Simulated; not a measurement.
# Relaxation around Sn on the B site in BN

Sn on the B site in BN, a crystal with space group P6₃mc: charge state −1, in a supercell of 128 atoms. The atoms were relaxed with r²SCAN.

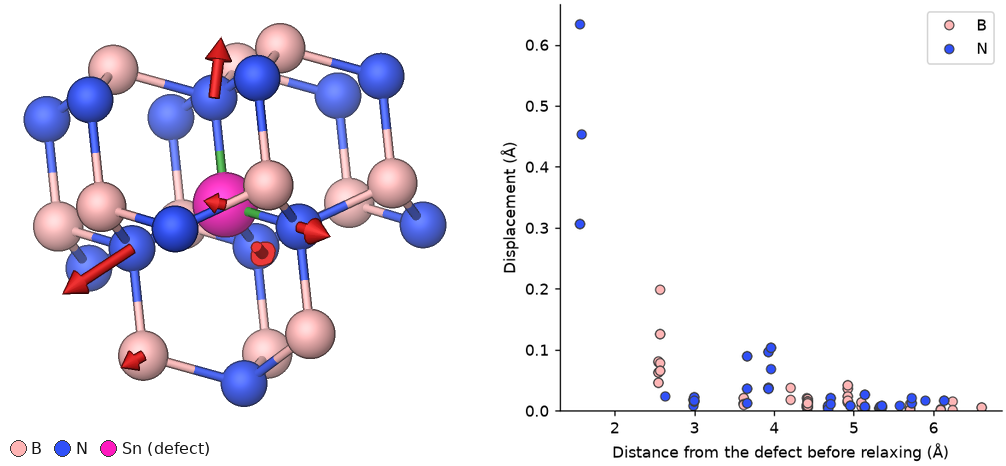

Left: the surroundings of the defect before relaxing, with arrows 2 times as long as the displacements. Right: how far each other atom moves.

The nearest neighbours of the Sn atom are four N. Their distance from it grows from 1.56 to 1.99 Å on average. They don't all do so alike: afterwards they lie between 1.96 and 2.06 Å away. Sn itself leaves the site's centre by 0.17 Å. The largest displacement of another atom is 0.63 Å; beyond 4.9 Å, half the shortest distance between a defect and its periodic image, no atom moves by more than 0.03 Å.

The run (relaxation of atoms, r2SCAN, SnB63N64, 128 atoms, charge -1, k-mesh 1×1×1, cutoff 500 eV) took 8.1 min on 4 threads of Arm Neoverse V1, shared host.
